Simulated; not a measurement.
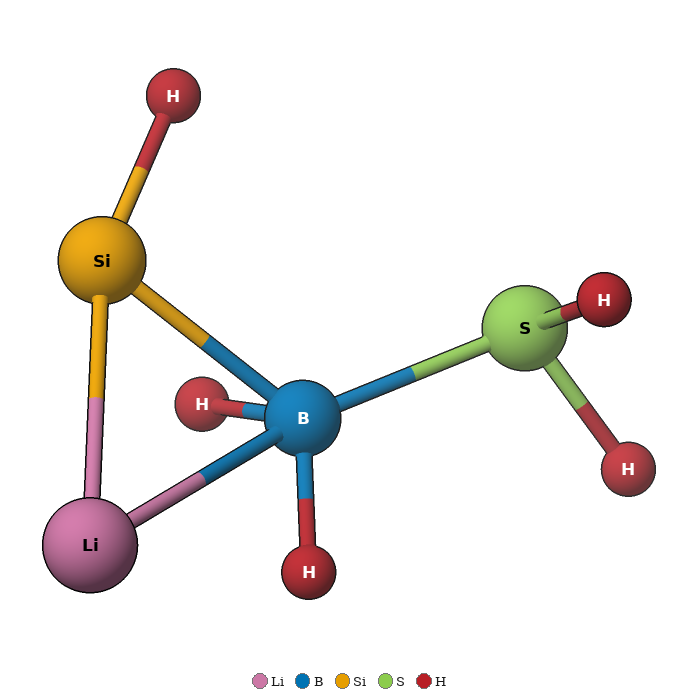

Charge +1, singlet. The geometry was computed by an optimisation with PBE0-D4/def2-TZVP. No frequency run is at hand to confirm it as a minimum. Properties computed with RKS r2SCAN-D4/def2-TZVPP.

Predict the main results.

The species is BH5LiSSi(+).
- dispersion correction: −4.1 kJ/mol

Run time: the r2SCAN-D4/def2-TZVPP run behind this (9 atoms in its input) needed 5.5 s of wall time on 2 threads of Arm Neoverse V2. The host was shared, and the program was a development build.
